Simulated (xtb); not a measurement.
Frequency calculation of C$_{2}$H$_{7}$ClOSi (part 1 of 2)

The run: frequency calculation of C$_{2}$H$_{7}$ClOSi. Method and program: GFN2-xTB (xtb 6.7.1 later snapshot).

The geometry was optimised with GFN2-xTB.

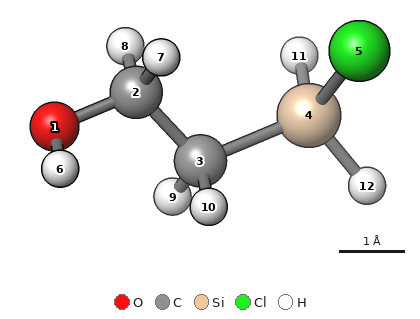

**Figure 1.** The structure (ball-and-stick view, seen at a tilt; atoms are numbered from 1 in the order of the input). Bond lengths as drawn: Cl–Si 2.02 Å, C–C 1.53 Å, C–H 1.09 to 1.10 Å, C–O 1.41 Å, C–Si 1.90 Å, H–O 0.96 Å and H–Si 1.46 Å.

The input (mol.xyz)
```
12

O     -1.571712    -1.088218     1.468760
C     -1.058054    -0.461462     0.317525
C      0.434919    -0.153921     0.430838
Si     1.183625     0.575441    -1.158102
Cl     0.215504     2.285384    -1.607855
H     -1.424472    -0.512440     2.227682
H     -1.615605     0.461787     0.104289
H     -1.240583    -1.167586    -0.495593
H      0.954826    -1.076519     0.693040
H      0.586514     0.536584     1.265942
H      1.019738    -0.347811    -2.277754
H      2.592101     0.893562    -0.934772
```

Hardware: 1 thread of Arm Neoverse N1, 24 GiB of memory available, shared host.

Run as:
```bash
xtb mol.xyz --raman --hess -u 0 --ptb -P 1 > run.log
```

What the program printed
```
* xtb version 6.7.1
   ID    Z sym.   atoms
    1    8 O      1
    2    6 C      2, 3
    3   14 Si     4
    4   17 Cl     5
    5    1 H      6-12

           -------------------------------------------------
          |                Calculation Setup                |
           -------------------------------------------------

          program call               : xtb mol.xyz --raman --hess -u 0 --ptb -P 1
          coordinate file            : mol.xyz
          omp threads                :                     1

           -------------------------------------------------
          |                 G F N 2 - x T B                 |
           -------------------------------------------------

      * Hamiltonian:
        H0-scaling (s, p, d)           1.850000    2.230000    2.230000
        zeta-weighting                 0.500000
      * Dispersion:
        s8                             2.700000
        a1                             0.520000
        a2                             5.000000
        s9                             5.000000
      * Repulsion:
        kExp                           1.500000    1.000000
        rExp                           1.000000
      * Coulomb:
        alpha                          2.000000
        third order                    shell-resolved
        anisotropic                    true
        a3                             3.000000
        a5                             4.000000
        cn-shift                       1.200000
        cn-exp                         4.000000
        max-rad                        5.000000

          ...................................................
          :                      SETUP                      :
          :.................................................:
          :  # basis functions                  39          :
          :  # atomic orbitals                  37          :
          :  # shells                           19          :
          :  # electrons                        32          :
          :  max. iterations                   250          :
          :  Hamiltonian                  GFN2-xTB          :
          :  restarted?                      false          :
          :  GBSA solvation                  false          :
          :  PC potential                    false          :
          :  electronic temp.          300.0000000     K    :
          :  accuracy                    1.0000000          :
          :  -> integral cutoff          0.2500000E+02      :
          :  -> integral neglect         0.1000000E-07      :
          :  -> SCF convergence          0.1000000E-05 Eh   :
          :  -> wf. convergence          0.1000000E-03 e    :
          :  Broyden damping             0.4000000          :
          :  net charge                          0          :
          :  unpaired electrons                  0          :
          ...................................................

 iter      E             dE          RMSdq      gap      omega  full diag
   1    -18.2699040 -0.182699E+02  0.562E+00    6.71       0.0  T
   2    -18.3633900 -0.934861E-01  0.224E+00    5.21       1.0  T
   3    -18.3672043 -0.381428E-02  0.183E+00    5.95       1.0  T
   4    -18.3711154 -0.391105E-02  0.598E-01    5.69       1.0  T
   5    -18.3709491  0.166240E-03  0.507E-01    5.82       1.0  T
   6    -18.3713313 -0.382187E-03  0.160E-01    5.75       1.0  T
   7    -18.3713824 -0.511123E-04  0.619E-02    5.70       1.0  T
   8    -18.3713907 -0.829983E-05  0.356E-02    5.70       1.0  T
   9    -18.3713953 -0.460841E-05  0.187E-02    5.70       1.5  T
  10    -18.3713964 -0.109548E-05  0.136E-02    5.70       2.1  T
  11    -18.3713970 -0.572708E-06  0.743E-03    5.70       3.9  T
  12    -18.3713972 -0.167054E-06  0.390E-03    5.70       7.4  T
  13    -18.3713972 -0.577915E-07  0.749E-04    5.70      38.5  T
  14    -18.3713972 -0.124376E-08  0.380E-04    5.70      75.9  T

   *** convergence criteria satisfied after 14 iterations ***

         #    Occupation            Energy/Eh            Energy/eV
      -------------------------------------------------------------
         1        2.0000           -1.0606524             -28.8618
       ...           ...                  ...                  ...
        10        2.0000           -0.4638840             -12.6229
        11        2.0000           -0.4616740             -12.5628
        12        2.0000           -0.4502785             -12.2527
        13        2.0000           -0.4448548             -12.1051
        14        2.0000           -0.4324112             -11.7665
        15        2.0000           -0.4234947             -11.5239
        16        2.0000           -0.4093495             -11.1390 (HOMO)
        17                         -0.1998113              -5.4371 (LUMO)
        18                         -0.1887358              -5.1358
        19                         -0.1727076              -4.6996
        20                         -0.0740680              -2.0155
        21                         -0.0589795              -1.6049
       ...                                ...                  ...
        37                          0.7578700              20.6227
      -------------------------------------------------------------
                  HL-Gap            0.2095383 Eh            5.7018 eV
             Fermi-level           -0.3045804 Eh           -8.2881 eV

 SCC (total)                   0 d,  0 h,  0 min,  0.011 sec
 SCC setup                      ...        0 min,  0.000 sec (  0.809%)
 Dispersion                     ...        0 min,  0.000 sec (  0.534%)
 classical contributions        ...        0 min,  0.000 sec (  0.102%)
 integral evaluation            ...        0 min,  0.001 sec ( 12.073%)
 iterations                     ...        0 min,  0.007 sec ( 60.588%)
 molecular gradient             ...        0 min,  0.003 sec ( 24.976%)
 printout                       ...        0 min,  0.000 sec (  0.774%)

         :::::::::::::::::::::::::::::::::::::::::::::::::::::
         ::                     SUMMARY                     ::
         :::::::::::::::::::::::::::::::::::::::::::::::::::::
         :: total energy             -18.231534129468 Eh    ::
         :: gradient norm              0.000023177837 Eh/a0 ::
         :: HOMO-LUMO gap              5.701826375401 eV    ::
         ::.................................................::
         :: SCC energy               -18.371386901957 Eh    ::
         :: -> isotropic ES            0.043847884560 Eh    ::
         :: -> anisotropic ES          0.002397354373 Eh    ::
         :: -> anisotropic XC          0.002013294279 Eh    ::
         :: -> dispersion             -0.007454102525 Eh    ::
         :: repulsion energy           0.139852772489 Eh    ::
         :: add. restraining           0.000000000000 Eh    ::
         :: total charge              -0.000000000000 e     ::
         :::::::::::::::::::::::::::::::::::::::::::::::::::::

           -------------------------------------------------
          |                Numerical Hessian                |
           -------------------------------------------------
step length          :   0.00500
SCC accuracy         :   0.30000
Hessian scale factor :   1.00000
frozen atoms in %    :   0.00000    0
RMS gradient         :   0.00002
estimated CPU  time      0.01 min
Hessian matrix computed using GFN2-xTB.

           -------------------------------------------------
          |                      P T B                      |
           -------------------------------------------------

                              @@@ @

Calculating vibrational intensities using PTB ...
estimated CPU  time      0.07 min
... done.

writing file <hessian>, containing the non-mass-weighted Hessian matrix in atomic units (Eₕ/Bohr²).

 projected vibrational frequencies (cm⁻¹)
eigval :       -0.00    -0.00    -0.00     0.00     0.00     0.00
eigval :       56.52    81.27   149.66   231.90   340.93   388.70
eigval :      478.56   496.79   573.19   674.37   746.26   777.23
eigval :      787.69   931.82  1024.57  1078.60  1108.93  1226.58
eigval :     1267.34  1325.55  1356.74  1477.83  1482.77  2266.03
eigval :     2286.85  2878.52  2946.93  2983.35  2990.71  3541.13
           -------------------------------------------------
          |                Property Printout                |
           -------------------------------------------------

    * Orbital Energies and Occupations

         #    Occupation            Energy/Eh            Energy/eV
      -------------------------------------------------------------
         1        2.0000           -1.0606525             -28.8618
       ...           ...                  ...                  ...
         4        2.0000           -0.6242103             -16.9856
         5        2.0000           -0.5898143             -16.0497
         6        2.0000           -0.5583777             -15.1942
         7        2.0000           -0.5266384             -14.3306
         8        2.0000           -0.5125028             -13.9459
         9        2.0000           -0.4860261             -13.2254
        10        2.0000           -0.4638827             -12.6229
        11        2.0000           -0.4616734             -12.5628
        12        2.0000           -0.4502785             -12.2527
        13        2.0000           -0.4448558             -12.1051
        14        2.0000           -0.4324108             -11.7665
        15        2.0000           -0.4234956             -11.5239
        16        2.0000           -0.4093506             -11.1390 (HOMO)
        17                         -0.1998077              -5.4370 (LUMO)
        18                         -0.1887321              -5.1357
        19                         -0.1727047              -4.6995
        20                         -0.0740651              -2.0154
        21                         -0.0589773              -1.6049
        22                         -0.0128148              -0.3487
        23                          0.0183192               0.4985
        24                          0.0184211               0.5013
        25                          0.0300158               0.8168
        26                          0.0331254               0.9014
        27                          0.0710301               1.9328
       ...                                ...                  ...
        37                          0.7578728              20.6228
      -------------------------------------------------------------
                  HL-Gap            0.2095429 Eh            5.7020 eV
             Fermi-level           -0.3045792 Eh           -8.2880 eV

     #   Z          covCN         q      C6AA      α(0)
     1   8          1.655    -0.441    21.670     6.284
     2   6          3.686     0.084    19.369     6.301
     3   6          3.698    -0.170    23.999     7.007
     4  14          3.530     0.490    99.822    19.276
     5  17          0.804    -0.238   106.582    15.793
     6   1          0.805     0.287     0.762     1.371
     7   1          0.923     0.014     2.828     2.630
     8   1          0.924     0.040     2.454     2.450
     9   1          0.924     0.035     2.522     2.483
    10   1          0.924     0.029     2.596     2.520
    11   1          0.919    -0.062     4.413     3.285
    12   1          0.919    -0.066     4.516     3.323

 Mol. C6AA /au·bohr⁶  :       2068.080706
 Mol. C8AA /au·bohr⁸  :      67566.500022
 Mol. α(0) /au        :         72.723593

Wiberg/Mayer (AO) data.
largest (>0.10) Wiberg bond orders for each atom

 ---------------------------------------------------------------------------
     #   Z sym  total        # sym  WBO       # sym  WBO       # sym  WBO
```

Time and hardware: the xtb run behind this (12 atoms in its input) took 5 s of wall time on one thread of Arm Neoverse N1. The machine was shared with other jobs, which can slow a run.
